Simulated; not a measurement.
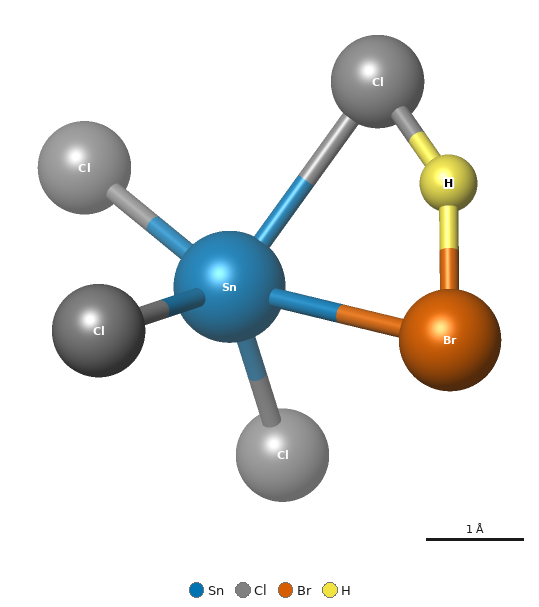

Figure 1. The starting structure (ball-and-stick view, seen at an oblique angle). Sticks mark near contacts. Bond lengths as drawn: Br–H 1.75 Å, Br–Sn 2.80 Å, Cl–H 1.53 Å and Cl–Sn 2.35 to 2.63 Å.

Molecular dynamics of SnHBrCl4 (part 1 of 5)

- system: SnHBrCl4
- method: RKS B3LYP/def2-SVP

It belongs to a series of runs on one base structure; here: dynamics from the highest image of the converged band.

Output:
```
Engine: dft, aarch64-unknown-linux-gnu
Functional definition: B3LYP
  parameter a0 = 0.2
  parameter ax = 0.72
  parameter ac = 0.81
  exchange = (1 - a0 - ax)*slater_x + ax*b88_x + a0*exact_x
  correlation = (1 - ac)*vwn_rpa_c + ac*lyp_c
1428 factors; integrals over basis functions are off by at most 2.9e-4 eV
mean field evaluation 1: about -125966.5173 eV, gradient 2.6e1 eV
mean field evaluation 2: about -125963.8321 eV, gradient 4.1e1 eV
mean field evaluation 4: about -125968.4518 eV, gradient 8.3e-1 eV
mean field evaluation 8: about -125968.4937 eV, gradient 2.5e-2 eV
mean field evaluation 16: about -125968.4937 eV, gradient 4.1e-5 eV
mean field -125968.49371884 eV, -4629.2567596558 hartree, gradient 4.1e-5 eV, S^2 0.000000; 0 other end points of the search recorded, 0 dependent functions left out
the calculation of the forces begins
reference -125968.49399708 eV, -4629.2567698809 hartree; 63, 63 occupied and 72, 72 virtual orbitals, 1428 factors
md step     0: t =     0.00 fs  T =   300.0 K  F+E_penalty+E_count = -125968.49371884 eV  E_kin = 0.193890 eV  conserved = -125968.29982885 eV  (29 SCF iters)
these checks for a lower state are left out or cut short: starts, cluster_reference, orbital_swaps, neighbouring_geometries, increment
1428 factors; integrals over basis functions are off by at most 2.8e-4 eV
mean field -125968.49253648 eV, -4629.2567162046 hartree, gradient 6.2e-6 eV, S^2 0.000000; 0 other end points of the search recorded, 0 dependent functions left out
the calculation of the forces begins
reference -125968.49281463 eV, -4629.2567264265 hartree; 63, 63 occupied and 72, 72 virtual orbitals, 1428 factors
md step     1: t =     0.50 fs  T =   298.2 K  F+E_penalty+E_count = -125968.49253648 eV  E_kin = 0.192696 eV  conserved = -125968.29984089 eV  (32 SCF iters)
[... from here on the SCF iterations and repeated set-up lines of each step are left out, up to the last step ...]
md step     2: t =     1.00 fs  T =   292.8 K  F+E_penalty+E_count = -125968.48908153 eV  E_kin = 0.189234 eV  conserved = -125968.29984782 eV  (32 SCF iters)
md step     3: t =     1.50 fs  T =   283.9 K  F+E_penalty+E_count = -125968.48330873 eV  E_kin = 0.183460 eV  conserved = -125968.29984874 eV  (32 SCF iters)
md step     4: t =     2.00 fs  T =   271.4 K  F+E_penalty+E_count = -125968.47527243 eV  E_kin = 0.175430 eV  conserved = -125968.29984262 eV  (32 SCF iters)
md step     5: t =     2.50 fs  T =   255.8 K  F+E_penalty+E_count = -125968.46514241 eV  E_kin = 0.165315 eV  conserved = -125968.29982785 eV  (32 SCF iters)
md step     6: t =     3.00 fs  T =   237.4 K  F+E_penalty+E_count = -125968.45322191 eV  E_kin = 0.153418 eV  conserved = -125968.29980403 eV  (32 SCF iters)
md step     7: t =     3.50 fs  T =   216.9 K  F+E_penalty+E_count = -125968.43995795 eV  E_kin = 0.140188 eV  conserved = -125968.29977003 eV  (32 SCF iters)
md step     8: t =     4.00 fs  T =   195.3 K  F+E_penalty+E_count = -125968.42594582 eV  E_kin = 0.126220 eV  conserved = -125968.29972629 eV  (33 SCF iters)
md step     9: t =     4.50 fs  T =   173.7 K  F+E_penalty+E_count = -125968.41191564 eV  E_kin = 0.112239 eV  conserved = -125968.29967641 eV  (33 SCF iters)
md step    10: t =     5.00 fs  T =   153.3 K  F+E_penalty+E_count = -125968.39868986 eV  E_kin = 0.099066 eV  conserved = -125968.29962380 eV  (33 SCF iters)
md step    11: t =     5.50 fs  T =   135.5 K  F+E_penalty+E_count = -125968.38712031 eV  E_kin = 0.087546 eV  conserved = -125968.29957453 eV  (26 SCF iters)
md step    12: t =     6.00 fs  T =   121.4 K  F+E_penalty+E_count = -125968.37799735 eV  E_kin = 0.078462 eV  conserved = -125968.29953494 eV  (26 SCF iters)
md step    13: t =     6.50 fs  T =   112.1 K  F+E_penalty+E_count = -125968.37195130 eV  E_kin = 0.072440 eV  conserved = -125968.29951084 eV  (25 SCF iters)
md step    14: t =     7.00 fs  T =   108.1 K  F+E_penalty+E_count = -125968.36936391 eV  E_kin = 0.069858 eV  conserved = -125968.29950599 eV  (25 SCF iters)
md step    15: t =     7.50 fs  T =   109.5 K  F+E_penalty+E_count = -125968.37031203 eV  E_kin = 0.070791 eV  conserved = -125968.29952097 eV  (25 SCF iters)
md step    16: t =     8.00 fs  T =   116.1 K  F+E_penalty+E_count = -125968.37455880 eV  E_kin = 0.075006 eV  conserved = -125968.29955312 eV  (26 SCF iters)
md step    17: t =     8.50 fs  T =   126.9 K  F+E_penalty+E_count = -125968.38159397 eV  E_kin = 0.081997 eV  conserved = -125968.29959713 eV  (26 SCF iters)
md step    18: t =     9.00 fs  T =   140.9 K  F+E_penalty+E_count = -125968.39071301 eV  E_kin = 0.091066 eV  conserved = -125968.29964672 eV  (26 SCF iters)
md step    19: t =     9.50 fs  T =   156.9 K  F+E_penalty+E_count = -125968.40111386 eV  E_kin = 0.101417 eV  conserved = -125968.29969654 eV  (30 SCF iters)
md step    20: t =    10.00 fs  T =   173.7 K  F+E_penalty+E_count = -125968.41198675 eV  E_kin = 0.112246 eV  conserved = -125968.29974044 eV  (33 SCF iters)
md step    21: t =    10.50 fs  T =   190.0 K  F+E_penalty+E_count = -125968.42259202 eV  E_kin = 0.122815 eV  conserved = -125968.29977660 eV  (33 SCF iters)
md step    22: t =    11.00 fs  T =   205.0 K  F+E_penalty+E_count = -125968.43230279 eV  E_kin = 0.132500 eV  conserved = -125968.29980326 eV  (33 SCF iters)
md step    23: t =    11.50 fs  T =   217.9 K  F+E_penalty+E_count = -125968.44062929 eV  E_kin = 0.140808 eV  conserved = -125968.29982127 eV  (33 SCF iters)
md step    24: t =    12.00 fs  T =   228.0 K  F+E_penalty+E_count = -125968.44721853 eV  E_kin = 0.147388 eV  conserved = -125968.29983091 eV  (33 SCF iters)
md step    25: t =    12.50 fs  T =   235.2 K  F+E_penalty+E_count = -125968.45184690 eV  E_kin = 0.152014 eV  conserved = -125968.29983338 eV  (33 SCF iters)
md step    26: t =    13.00 fs  T =   239.2 K  F+E_penalty+E_count = -125968.45440467 eV  E_kin = 0.154575 eV  conserved = -125968.29982977 eV  (33 SCF iters)
md step    27: t =    13.50 fs  T =   239.9 K  F+E_penalty+E_count = -125968.45488096 eV  E_kin = 0.155060 eV  conserved = -125968.29982119 eV  (33 SCF iters)
md step    28: t =    14.00 fs  T =   237.6 K  F+E_penalty+E_count = -125968.45334972 eV  E_kin = 0.153541 eV  conserved = -125968.29980848 eV  (33 SCF iters)
md step    29: t =    14.50 fs  T =   232.3 K  F+E_penalty+E_count = -125968.44995807 eV  E_kin = 0.150166 eV  conserved = -125968.29979199 eV  (32 SCF iters)
md step    30: t =    15.00 fs  T =   224.6 K  F+E_penalty+E_count = -125968.44491707 eV  E_kin = 0.145145 eV  conserved = -125968.29977241 eV  (33 SCF iters)
md step    31: t =    15.50 fs  T =   214.7 K  F+E_penalty+E_count = -125968.43849195 eV  E_kin = 0.138742 eV  conserved = -125968.29975014 eV  (33 SCF iters)
md step    32: t =    16.00 fs  T =   203.1 K  F+E_penalty+E_count = -125968.43099364 eV  E_kin = 0.131267 eV  conserved = -125968.29972627 eV  (33 SCF iters)
md step    33: t =    16.50 fs  T =   190.4 K  F+E_penalty+E_count = -125968.42276738 eV  E_kin = 0.123066 eV  conserved = -125968.29970123 eV  (33 SCF iters)
md step    34: t =    17.00 fs  T =   177.2 K  F+E_penalty+E_count = -125968.41418257 eV  E_kin = 0.114507 eV  conserved = -125968.29967577 eV  (34 SCF iters)
md step    35: t =    17.50 fs  T =   164.0 K  F+E_penalty+E_count = -125968.40562000 eV  E_kin = 0.105969 eV  conserved = -125968.29965054 eV  (33 SCF iters)
md step    36: t =    18.00 fs  T =   151.4 K  F+E_penalty+E_count = -125968.39745892 eV  E_kin = 0.097832 eV  conserved = -125968.29962689 eV  (33 SCF iters)
md step    37: t =    18.50 fs  T =   140.0 K  F+E_penalty+E_count = -125968.39006061 eV  E_kin = 0.090455 eV  conserved = -125968.29960564 eV  (34 SCF iters)
md step    38: t =    19.00 fs  T =   130.2 K  F+E_penalty+E_count = -125968.38375262 eV  E_kin = 0.084165 eV  conserved = -125968.29958795 eV  (28 SCF iters)
md step    39: t =    19.50 fs  T =   122.6 K  F+E_penalty+E_count = -125968.37881075 eV  E_kin = 0.079236 eV  conserved = -125968.29957508 eV  (33 SCF iters)
md step    40: t =    20.00 fs  T =   117.4 K  F+E_penalty+E_count = -125968.37543986 eV  E_kin = 0.075872 eV  conserved = -125968.29956826 eV  (33 SCF iters)
md step    41: t =    20.50 fs  T =   114.8 K  F+E_penalty+E_count = -125968.37375426 eV  E_kin = 0.074185 eV  conserved = -125968.29956886 eV  (33 SCF iters)
md step    42: t =    21.00 fs  T =   114.8 K  F+E_penalty+E_count = -125968.37375679 eV  E_kin = 0.074179 eV  conserved = -125968.29957807 eV  (33 SCF iters)
md step    43: t =    21.50 fs  T =   117.2 K  F+E_penalty+E_count = -125968.37531957 eV  E_kin = 0.075722 eV  conserved = -125968.29959773 eV  (33 SCF iters)
md step    44: t =    22.00 fs  T =   121.5 K  F+E_penalty+E_count = -125968.37816425 eV  E_kin = 0.078535 eV  conserved = -125968.29962880 eV  (33 SCF iters)
md step    45: t =    22.50 fs  T =   127.2 K  F+E_penalty+E_count = -125968.38184905 eV  E_kin = 0.082178 eV  conserved = -125968.29967127 eV  (33 SCF iters)
md step    46: t =    23.00 fs  T =   133.1 K  F+E_penalty+E_count = -125968.38576825 eV  E_kin = 0.086043 eV  conserved = -125968.29972489 eV  (33 SCF iters)
md step    47: t =    23.50 fs  T =   138.3 K  F+E_penalty+E_count = -125968.38916875 eV  E_kin = 0.089382 eV  conserved = -125968.29978663 eV  (32 SCF iters)
md step    48: t =    24.00 fs  T =   141.3 K  F+E_penalty+E_count = -125968.39120047 eV  E_kin = 0.091350 eV  conserved = -125968.29985030 eV  (32 SCF iters)
md step    49: t =    24.50 fs  T =   141.0 K  F+E_penalty+E_count = -125968.39101201 eV  E_kin = 0.091105 eV  conserved = -125968.29990692 eV  (32 SCF iters)
md step    50: t =    25.00 fs  T =   136.1 K  F+E_penalty+E_count = -125968.38789519 eV  E_kin = 0.087952 eV  conserved = -125968.29994359 eV  (32 SCF iters)
md step    51: t =    25.50 fs  T =   126.1 K  F+E_penalty+E_count = -125968.38147656 eV  E_kin = 0.081530 eV  conserved = -125968.29994622 eV  (32 SCF iters)
md step    52: t =    26.00 fs  T =   111.4 K  F+E_penalty+E_count = -125968.37192174 eV  E_kin = 0.072018 eV  conserved = -125968.29990351 eV  (32 SCF iters)
md step    53: t =    26.50 fs  T =    93.3 K  F+E_penalty+E_count = -125968.36009002 eV  E_kin = 0.060277 eV  conserved = -125968.29981291 eV  (33 SCF iters)
md step    54: t =    27.00 fs  T =    74.1 K  F+E_penalty+E_count = -125968.34755233 eV  E_kin = 0.047866 eV  conserved = -125968.29968625 eV  (33 SCF iters)
md step    55: t =    27.50 fs  T =    57.0 K  F+E_penalty+E_count = -125968.33639369 eV  E_kin = 0.036844 eV  conserved = -125968.29955013 eV  (33 SCF iters)
md step    56: t =    28.00 fs  T =    45.4 K  F+E_penalty+E_count = -125968.32879037 eV  E_kin = 0.029348 eV  conserved = -125968.29944193 eV  (28 SCF iters)
md step    57: t =    28.50 fs  T =    41.9 K  F+E_penalty+E_count = -125968.32644824 eV  E_kin = 0.027053 eV  conserved = -125968.29939506 eV  (25 SCF iters)
md step    58: t =    29.00 fs  T =    47.5 K  F+E_penalty+E_count = -125968.33010010 eV  E_kin = 0.030674 eV  conserved = -125968.29942568 eV  (22 SCF iters)
md step    59: t =    29.50 fs  T =    61.5 K  F+E_penalty+E_count = -125968.33926580 eV  E_kin = 0.039741 eV  conserved = -125968.29952497 eV  (26 SCF iters)
md step    60: t =    30.00 fs  T =    81.6 K  F+E_penalty+E_count = -125968.35238468 eV  E_kin = 0.052721 eV  conserved = -125968.29966319 eV  (25 SCF iters)
md step    61: t =    30.50 fs  T =   104.4 K  F+E_penalty+E_count = -125968.36726219 eV  E_kin = 0.067460 eV  conserved = -125968.29980251 eV  (33 SCF iters)
md step    62: t =    31.00 fs  T =   126.5 K  F+E_penalty+E_count = -125968.38164354 eV  E_kin = 0.081732 eV  conserved = -125968.29991130 eV  (32 SCF iters)
md step    63: t =    31.50 fs  T =   145.0 K  F+E_penalty+E_count = -125968.39370435 eV  E_kin = 0.093732 eV  conserved = -125968.29997244 eV  (32 SCF iters)
md step    64: t =    32.00 fs  T =   158.4 K  F+E_penalty+E_count = -125968.40232871 eV  E_kin = 0.102344 eV  conserved = -125968.29998426 eV  (33 SCF iters)
md step    65: t =    32.50 fs  T =   165.9 K  F+E_penalty+E_count = -125968.40715565 eV  E_kin = 0.107200 eV  conserved = -125968.29995601 eV  (33 SCF iters)
md step    66: t =    33.00 fs  T =   168.0 K  F+E_penalty+E_count = -125968.40845670 eV  E_kin = 0.108555 eV  conserved = -125968.29990162 eV  (33 SCF iters)
md step    67: t =    33.50 fs  T =   165.7 K  F+E_penalty+E_count = -125968.40693393 eV  E_kin = 0.107099 eV  conserved = -125968.29983495 eV  (33 SCF iters)
md step    68: t =    34.00 fs  T =   160.5 K  F+E_penalty+E_count = -125968.40351209 eV  E_kin = 0.103745 eV  conserved = -125968.29976723 eV  (33 SCF iters)
md step    69: t =    34.50 fs  T =   153.9 K  F+E_penalty+E_count = -125968.39916663 eV  E_kin = 0.099461 eV  conserved = -125968.29970551 eV  (33 SCF iters)
md step    70: t =    35.00 fs  T =   147.2 K  F+E_penalty+E_count = -125968.39480458 eV  E_kin = 0.095151 eV  conserved = -125968.29965402 eV  (33 SCF iters)
md step    71: t =    35.50 fs  T =   141.7 K  F+E_penalty+E_count = -125968.39119291 eV  E_kin = 0.091578 eV  conserved = -125968.29961537 eV  (33 SCF iters)
md step    72: t =    36.00 fs  T =   138.2 K  F+E_penalty+E_count = -125968.38892152 eV  E_kin = 0.089333 eV  conserved = -125968.29958882 eV  (26 SCF iters)
md step    73: t =    36.50 fs  T =   137.4 K  F+E_penalty+E_count = -125968.38839717 eV  E_kin = 0.088823 eV  conserved = -125968.29957443 eV  (26 SCF iters)
md step    74: t =    37.00 fs  T =   139.7 K  F+E_penalty+E_count = -125968.38984638 eV  E_kin = 0.090276 eV  conserved = -125968.29957045 eV  (26 SCF iters)
md step    75: t =    37.50 fs  T =   145.1 K  F+E_penalty+E_count = -125968.39333216 eV  E_kin = 0.093756 eV  conserved = -125968.29957588 eV  (28 SCF iters)
md step    76: t =    38.00 fs  T =   153.5 K  F+E_penalty+E_count = -125968.39877122 eV  E_kin = 0.099182 eV  conserved = -125968.29958896 eV  (27 SCF iters)
md step    77: t =    38.50 fs  T =   164.5 K  F+E_penalty+E_count = -125968.40595590 eV  E_kin = 0.106347 eV  conserved = -125968.29960843 eV  (25 SCF iters)
md step    78: t =    39.00 fs  T =   177.8 K  F+E_penalty+E_count = -125968.41457577 eV  E_kin = 0.114943 eV  conserved = -125968.29963293 eV  (26 SCF iters)
md step    79: t =    39.50 fs  T =   192.8 K  F+E_penalty+E_count = -125968.42424040 eV  E_kin = 0.124580 eV  conserved = -125968.29966088 eV  (25 SCF iters)
md step    80: t =    40.00 fs  T =   208.6 K  F+E_penalty+E_count = -125968.43450340 eV  E_kin = 0.134813 eV  conserved = -125968.29969076 eV  (25 SCF iters)
md step    81: t =    40.50 fs  T =   224.6 K  F+E_penalty+E_count = -125968.44488695 eV  E_kin = 0.145166 eV  conserved = -125968.29972097 eV  (25 SCF iters)
md step    82: t =    41.00 fs  T =   240.1 K  F+E_penalty+E_count = -125968.45490670 eV  E_kin = 0.155157 eV  conserved = -125968.29974981 eV  (25 SCF iters)
md step    83: t =    41.50 fs  T =   254.2 K  F+E_penalty+E_count = -125968.46409738 eV  E_kin = 0.164321 eV  conserved = -125968.29977600 eV  (33 SCF iters)
md step    84: t =    42.00 fs  T =   266.5 K  F+E_penalty+E_count = -125968.47203639 eV  E_kin = 0.172238 eV  conserved = -125968.29979813 eV  (33 SCF iters)
md step    85: t =    42.50 fs  T =   276.3 K  F+E_penalty+E_count = -125968.47836648 eV  E_kin = 0.178552 eV  conserved = -125968.29981478 eV  (33 SCF iters)
md step    86: t =    43.00 fs  T =   283.1 K  F+E_penalty+E_count = -125968.48281581 eV  E_kin = 0.182991 eV  conserved = -125968.29982469 eV  (33 SCF iters)
md step    87: t =    43.50 fs  T =   286.8 K  F+E_penalty+E_count = -125968.48521563 eV  E_kin = 0.185388 eV  conserved = -125968.29982778 eV  (33 SCF iters)
md step    88: t =    44.00 fs  T =   287.3 K  F+E_penalty+E_count = -125968.48551021 eV  E_kin = 0.185687 eV  conserved = -125968.29982327 eV  (33 SCF iters)
md step    89: t =    44.50 fs  T =   284.6 K  F+E_penalty+E_count = -125968.48376396 eV  E_kin = 0.183953 eV  conserved = -125968.29981130 eV  (34 SCF iters)
md step    90: t =    45.00 fs  T =   279.1 K  F+E_penalty+E_count = -125968.48015878 eV  E_kin = 0.180366 eV  conserved = -125968.29979236 eV  (33 SCF iters)
md step    91: t =    45.50 fs  T =   271.1 K  F+E_penalty+E_count = -125968.47498443 eV  E_kin = 0.175216 eV  conserved = -125968.29976812 eV  (33 SCF iters)
md step    92: t =    46.00 fs  T =   261.3 K  F+E_penalty+E_count = -125968.46861800 eV  E_kin = 0.168878 eV  conserved = -125968.29973993 eV  (33 SCF iters)
md step    93: t =    46.50 fs  T =   250.3 K  F+E_penalty+E_count = -125968.46149862 eV  E_kin = 0.161789 eV  conserved = -125968.29970980 eV  (33 SCF iters)
md step    94: t =    47.00 fs  T =   238.9 K  F+E_penalty+E_count = -125968.45409558 eV  E_kin = 0.154415 eV  conserved = -125968.29968019 eV  (27 SCF iters)
md step    95: t =    47.50 fs  T =   227.8 K  F+E_penalty+E_count = -125968.44687308 eV  E_kin = 0.147220 eV  conserved = -125968.29965310 eV  (25 SCF iters)
md step    96: t =    48.00 fs  T =   217.6 K  F+E_penalty+E_count = -125968.44025729 eV  E_kin = 0.140627 eV  conserved = -125968.29963036 eV  (25 SCF iters)
md step    97: t =    48.50 fs  T =   208.9 K  F+E_penalty+E_count = -125968.43460743 eV  E_kin = 0.134994 eV  conserved = -125968.29961322 eV  (25 SCF iters)
md step    98: t =    49.00 fs  T =   202.1 K  F+E_penalty+E_count = -125968.43019529 eV  E_kin = 0.130593 eV  conserved = -125968.29960252 eV  (25 SCF iters)
md step    99: t =    49.50 fs  T =   197.4 K  F+E_penalty+E_count = -125968.42719378 eV  E_kin = 0.127596 eV  conserved = -125968.29959799 eV  (25 SCF iters)
md step   100: t =    50.00 fs  T =   195.1 K  F+E_penalty+E_count = -125968.42567734 eV  E_kin = 0.126078 eV  conserved = -125968.29959927 eV  (26 SCF iters)
md step   101: t =    50.50 fs  T =   195.0 K  F+E_penalty+E_count = -125968.42562922 eV  E_kin = 0.126024 eV  conserved = -125968.29960512 eV  (25 SCF iters)
md step   102: t =    51.00 fs  T =   197.0 K  F+E_penalty+E_count = -125968.42695692 eV  E_kin = 0.127342 eV  conserved = -125968.29961454 eV  (26 SCF iters)
md step   103: t =    51.50 fs  T =   201.0 K  F+E_penalty+E_count = -125968.42950920 eV  E_kin = 0.129883 eV  conserved = -125968.29962638 eV  (26 SCF iters)
md step   104: t =    52.00 fs  T =   206.5 K  F+E_penalty+E_count = -125968.43309401 eV  E_kin = 0.133454 eV  conserved = -125968.29963961 eV  (26 SCF iters)
md step   105: t =    52.50 fs  T =   213.3 K  F+E_penalty+E_count = -125968.43749476 eV  E_kin = 0.137841 eV  conserved = -125968.29965358 eV  (26 SCF iters)
md step   106: t =    53.00 fs  T =   221.0 K  F+E_penalty+E_count = -125968.44248299 eV  E_kin = 0.142815 eV  conserved = -125968.29966770 eV  (26 SCF iters)
md step   107: t =    53.50 fs  T =   229.2 K  F+E_penalty+E_count = -125968.44782861 eV  E_kin = 0.148147 eV  conserved = -125968.29968128 eV  (26 SCF iters)
md step   108: t =    54.00 fs  T =   237.7 K  F+E_penalty+E_count = -125968.45330830 eV  E_kin = 0.153614 eV  conserved = -125968.29969409 eV  (26 SCF iters)
md step   109: t =    54.50 fs  T =   246.0 K  F+E_penalty+E_count = -125968.45871128 eV  E_kin = 0.159005 eV  conserved = -125968.29970588 eV  (26 SCF iters)
md step   110: t =    55.00 fs  T =   254.0 K  F+E_penalty+E_count = -125968.46384511 eV  E_kin = 0.164129 eV  conserved = -125968.29971620 eV  (25 SCF iters)
md step   111: t =    55.50 fs  T =   261.2 K  F+E_penalty+E_count = -125968.46854207 eV  E_kin = 0.168817 eV  conserved = -125968.29972500 eV  (25 SCF iters)
md step   112: t =    56.00 fs  T =   267.6 K  F+E_penalty+E_count = -125968.47266422 eV  E_kin = 0.172933 eV  conserved = -125968.29973127 eV  (33 SCF iters)
md step   113: t =    56.50 fs  T =   272.9 K  F+E_penalty+E_count = -125968.47611220 eV  E_kin = 0.176377 eV  conserved = -125968.29973481 eV  (33 SCF iters)
md step   114: t =    57.00 fs  T =   277.1 K  F+E_penalty+E_count = -125968.47883135 eV  E_kin = 0.179096 eV  conserved = -125968.29973521 eV  (33 SCF iters)
md step   115: t =    57.50 fs  T =   280.2 K  F+E_penalty+E_count = -125968.48081878 eV  E_kin = 0.181087 eV  conserved = -125968.29973181 eV  (28 SCF iters)
md step   116: t =    58.00 fs  T =   282.2 K  F+E_penalty+E_count = -125968.48213051 eV  E_kin = 0.182406 eV  conserved = -125968.29972460 eV  (33 SCF iters)
md step   117: t =    58.50 fs  T =   283.4 K  F+E_penalty+E_count = -125968.48288496 eV  E_kin = 0.183172 eV  conserved = -125968.29971314 eV  (26 SCF iters)
md step   118: t =    59.00 fs  T =   284.0 K  F+E_penalty+E_count = -125968.48326605 eV  E_kin = 0.183568 eV  conserved = -125968.29969760 eV  (26 SCF iters)
```

The B3LYP/def2-SVP dynamics run behind this (7 atoms in its input) took 21 min of wall time on 4 threads of Arm Neoverse N1, with a peak memory of 0.46 GiB. The command was `dft run input.yaml --threads 4 --pin off --max-ram 5120MiB --backend cpu --events-out ev --progress --plain --runs-dir out`. The host was shared, and the program was a development build.
